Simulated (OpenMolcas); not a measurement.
# Si4 (SMILES [Si]1[Si][Si][Si]1): a chain of runs

Wanted: a series of 9 runs (HF/ANO-S-MB, CASSCF(2,4)/ANO-S-VDZ, DMRG(2,4)/ANO-S-VDZ) of Si4. The setting varied is the bond dimension. 

The calculation is run with OpenMolcas 26.06.

### Step 1. The system as given

Si4 has 4 atoms, charge 0, and is taken as a singlet. SMILES: `[Si]1[Si][Si][Si]1`. The shape is that of a GFN2-xTB optimisation.

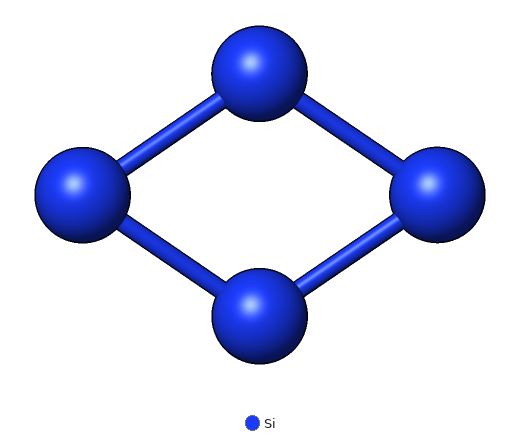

The structure, seen from a chosen angle (silicon blue).

### Step 2. The energy at HF/ANO-S-MB (run 1)

Contents of geom.xyz:

```xyz
4

Si     1.034120    -0.476140     1.525080
Si    -0.921360     0.442170     0.763360
Si    -1.025220     0.495440    -1.524760
Si     0.912460    -0.461460    -0.763680
```

Contents of step1.input:

```
* Si4 Hartree-Fock
&GATEWAY
COORD=geom.xyz
BASIS=ANO-S-MB
GROUP=NoSym
&SEWARD
&SCF
PRORBITALS=0
```

Launch:

```bash
$ export MOLCAS_MEM=1860
$ pymolcas step1.input > step1.log
```

The log of the run:

```text
--- Start Module: gateway ---
[...]
--- Stop Module: gateway /rc=_RC_ALL_IS_WELL_ ---
--- Start Module: seward ---
[...]
      Basis functions           36
--- Stop Module: seward /rc=_RC_ALL_IS_WELL_ ---
[...]
--- Start Module: scf ---
[...]
       Convergence after  11 Iterations
[...]
::    Total SCF energy                              -1155.4074975599
[...]
      Total spin, S                                     0.0000000000
[...]
      Total electronic charge=   56.000000
      Total            charge=   -0.000000
[...]
      Dipole Moment (debye):
      Origin of the operator (angstrom)=    0.0000    0.0000   -0.0000
                   X= -1.5316E-02               Y= -3.6143E-02               Z=  1.0425E-03           Total=  3.9268E-02
      Quadrupole Moment (debye*angstrom):
[...]
--- Stop Module: scf /rc=_RC_ALL_IS_WELL_ ---
[...]
```

Wall time 2.3 s (1 thread of Arm Neoverse V1, shared host); peak memory 0.37 GiB.

### Step 3. The energy at CASSCF(2,4)/ANO-S-VDZ (RICD fitting) (run 2)

geom.xyz is that of step 2.

Contents of step2.input:

```
&GATEWAY
  COORD = geom.xyz
  BASIS = ANO-S-MB
  GROUP = NoSym

&SEWARD

&RASSCF
  FILEORB = $CurrDir/step1.ScfOrb
  ALTER = 2
  1 26 28
  1 31 32
  SPIN = 1
  NACTEL = 2 0 0
  INACTIVE = 27
  RAS2 = 4
  ORBLISTING = Nothing
>>> COPY $Project.RunFile RUNFIL1
>>> COPY $Project.RasOrb INPORB

&GATEWAY
  COORD = geom.xyz
  BASIS = ANO-S-VDZ
  GROUP = NoSym
  RICD

&SEWARD
>>> COPY $Project.RunFile RUNFIL2

&EXPBAS

&RASSCF
  FILEORB = $Project.ExpOrb
  SPIN = 1
  NACTEL = 2 0 0
  INACTIVE = 27
  RAS2 = 4
  ORBLISTING = Nothing
  ORBAPPEAR = Compact
```

Launch:

```bash
$ export MOLCAS_MEM=1860
$ pymolcas step2.input > step2.log
```

The log of the run:

```text
--- Start Module: gateway ---
[...]
      Basis functions           36
[...]
      Number of active orbitals                  4
[...]
      Spin quantum number                      0.0
[...]
      Active orbitals                            4
[...]
      Number of CSFs                            10
[...]
      Number of root(s) required                 1
[...]
      Convergence after161 iterations
[...]
      printout of CI-coefficients larger than  0.05 for root  1
      energy=   -1155.433022
      conf/sym  1111     Coeff  Weight
             1  2000  -0.96612 0.93338
             8  0020   0.24500 0.06003
            10  0002   0.07474 0.00559
      Natural orbitals and occupation numbers for root  1
      sym 1:   1.866758   0.002016   0.120054   0.011172
      ************************************************************************************************************************
      *                                                    Final results                                                     *
[...]
::    RASSCF root number  1 Total energy:  -1155.43302173
[...]
      Basis functions           52
[...]
      Convergence after 15 iterations
[...]
      Natural orbitals and occupation numbers for root  1
      sym 1:   1.880695   0.002710   0.105009   0.011586
      ************************************************************************************************************************
      *                                                    Final results                                                     *
[...]
::    RASSCF root number  1 Total energy:  -1155.52802767
[...]
      Dipole Moment (debye):
      Origin of the operator (angstrom)=    0.0000    0.0000   -0.0000
                   X= -1.9672E-02               Y= -4.4068E-02               Z=  1.2274E-03           Total=  4.8275E-02
      Quadrupole Moment (debye*angstrom):
[...]
```

It took 9.9 s on 1 thread of Arm Neoverse V1, shared host; peak memory 0.37 GiB.

Runs 3 to 6 aren't shown in full; the table further down has their settings and results.

### Step 4. A single-point energy at DMRG(2,4)/ANO-S-VDZ (RICD fitting, bond dimension 32) (run 7)

geom.xyz is that of step 3.

Contents of step7.input:

```
* Si4 DMRG-SCF

&GATEWAY
  Coord = geom.xyz
  Basis = ANO-S-VDZ
  Group = NoSym
  RICD

&SEWARD

&RASSCF
  FileOrb = $CurrDir/step2.RasOrb
  Spin = 1
  Nactel = 2 0 0
  Inactive = 27
  Ras2 = 4
  OrbListing = Nothing
  OrbAppear = Compact
  DMRG
  RGInput
  nsweeps = 6
  max_bond_dimension = 32
  EndRG
```

Launch:

```bash
$ export MOLCAS_MEM=1860
$ pymolcas step7.input > step7.log
```

The log of the run:

```text
--- Start Module: gateway ---
[...]
--- Stop Module: gateway /rc=_RC_ALL_IS_WELL_ ---
--- Start Module: seward ---
[...]
      Basis functions           52
--- Stop Module: seward /rc=_RC_ALL_IS_WELL_ ---
--- Start Module: rasscf ---
[...]
      Number of active orbitals                  4
[...]
      Spin quantum number                      0.0
[...]
      Active orbitals                            4
[...]
      Jacobi-Davidson threshold                   0.100E-10
[...]
      Number of root(s) required                 1
[...]
      Convergence after  4 iterations
[...]
      Natural orbitals and occupation numbers for root  1
      sym 1:   1.880694   0.002710   0.105011   0.011585
      ************************************************************************************************************************
      *                                                    Final results                                                     *
[...]
::    RASSCF root number  1 Total energy:  -1155.52802767
[...]
      Total electronic charge=   56.000000
      Total            charge=   -0.000000
[...]
      Dipole Moment (debye):
      Origin of the operator (angstrom)=    0.0000    0.0000   -0.0000
                   X= -1.9610E-02               Y= -4.3940E-02               Z=  1.2255E-03           Total=  4.8133E-02
      Quadrupole Moment (debye*angstrom):
[...]
--- Stop Module: rasscf /rc=_RC_ALL_IS_WELL_ ---
[...]
```

Wall time 3.3 s (1 thread of Arm Neoverse V1, shared host); peak memory 0.083 GiB.

Run 8 isn't shown in full; the table further down has it.

### Step 5. A single-point energy at DMRG(2,4)/ANO-S-VDZ (RICD fitting, bond dimension 128) (run 9)

geom.xyz is that of step 4.

Contents of step9.inp:

```
* Si4 DMRG-SCF

&GATEWAY
  COORD=geom.xyz
  BASIS=ANO-S-VDZ
  GROUP=NoSym
  RICD

&SEWARD

&RASSCF
  FILEORB=$CurrDir/step2.RasOrb
  SPIN=1
  NACTEL=2 0 0
  INACTIVE=27
  RAS2=4
  ORBLISTING=Nothing
  ORBAPPEAR=Compact
  DMRG
  RGINPUT
  nsweeps = 6
  max_bond_dimension = 128
  EndRG
```

Launch:

```bash
$ export MOLCAS_MEM=1860
$ pymolcas step9.inp > step9.log
```

The log of the run:

```text
--- Start Module: gateway ---
[...]
--- Stop Module: gateway /rc=_RC_ALL_IS_WELL_ ---
--- Start Module: seward ---
[...]
      Basis functions           52
--- Stop Module: seward /rc=_RC_ALL_IS_WELL_ ---
--- Start Module: rasscf ---
[...]
      Number of active orbitals                  4
[...]
      Spin quantum number                      0.0
[...]
      Active orbitals                            4
[...]
      Jacobi-Davidson threshold                   0.100E-10
[...]
      Number of root(s) required                 1
[...]
      Convergence after  4 iterations
[...]
      Natural orbitals and occupation numbers for root  1
      sym 1:   1.880694   0.002710   0.105011   0.011585
      ************************************************************************************************************************
      *                                                    Final results                                                     *
[...]
::    RASSCF root number  1 Total energy:  -1155.52802767
[...]
      Total electronic charge=   56.000000
      Total            charge=   -0.000000
[...]
      Dipole Moment (debye):
      Origin of the operator (angstrom)=    0.0000    0.0000   -0.0000
                   X= -1.9610E-02               Y= -4.3940E-02               Z=  1.2255E-03           Total=  4.8133E-02
      Quadrupole Moment (debye*angstrom):
[...]
--- Stop Module: rasscf /rc=_RC_ALL_IS_WELL_ ---
[...]
```

Run time: 3.3 s. Hardware: 1 thread of Arm Neoverse V1, shared host; peak memory 0.083 GiB.

### Step 6. All runs side by side

| run | level | bond dimension | integral approximation | energy (Eh) | dipole moment (D) of the reference | wall time |
| --- | --- | --- | --- | --- | --- | --- |
| 1 | HF/ANO-S-MB | – | none | -1155.407498 | 0.04 | 2.3 s |
| 2 | CASSCF(2,4)/ANO-S-VDZ (RICD fitting) | – | RICD | -1155.528028 | 0.05 | 9.9 s |
| 3 | DMRG(2,4)/ANO-S-VDZ (RICD fitting, bond dimension 2) | 2 | RICD | -1155.528028 | 0.05 | 3.3 s |
| 4 | DMRG(2,4)/ANO-S-VDZ (RICD fitting, bond dimension 4) | 4 | RICD | -1155.528028 | 0.05 | 3.3 s |
| 5 | DMRG(2,4)/ANO-S-VDZ (RICD fitting, bond dimension 8) | 8 | RICD | -1155.528028 | 0.05 | 3.3 s |
| 6 | DMRG(2,4)/ANO-S-VDZ (RICD fitting, bond dimension 16) | 16 | RICD | -1155.528028 | 0.05 | 3.3 s |
| 7 | DMRG(2,4)/ANO-S-VDZ (RICD fitting, bond dimension 32) | 32 | RICD | -1155.528028 | 0.05 | 3.3 s |
| 8 | DMRG(2,4)/ANO-S-VDZ (RICD fitting, bond dimension 64) | 64 | RICD | -1155.528028 | 0.05 | 3.3 s |
| 9 | DMRG(2,4)/ANO-S-VDZ (RICD fitting, bond dimension 128) | 128 | RICD | -1155.528028 | 0.05 | 3.3 s |

Convergence of the total energy of singlet Si4 with the bond dimension, against the last point:

| bond dimension | from the last (mEh) | wall time |
| --- | --- | --- |
| 2 | +0.000 | 3.3 s |
| 4 | +0.000 | 3.3 s |
| 8 | +0.000 | 3.3 s |
| 16 | +0.000 | 3.3 s |
| 32 | +0.000 | 3.3 s |
| 64 | +0.000 | 3.3 s |
| 128 | +0.000 | 3.3 s |

Convergence of the dipole moment (CASSCF density) of singlet Si4 with the bond dimension, against the last point:

| bond dimension | from the last (D) | wall time |
| --- | --- | --- |
| 2 | +0.0000 | 3.3 s |
| 4 | +0.0000 | 3.3 s |
| 8 | +0.0000 | 3.3 s |
| 16 | +0.0000 | 3.3 s |
| 32 | +0.0000 | 3.3 s |
| 64 | +0.0000 | 3.3 s |
| 128 | +0.0000 | 3.3 s |

### Step 7. Outcome

| quantity | value |
| --- | --- |
| run 9, DMRG(2,4)/ANO-S-VDZ: total energy | -1155.52803 Eh |
| run 9, DMRG(2,4)/ANO-S-VDZ: dipole moment (CASSCF density) | 0.05 D |

**Reading.** In run 1 the basis is minimal, so the values are rough. All runs together took 35 s, the longest 9.9 s.
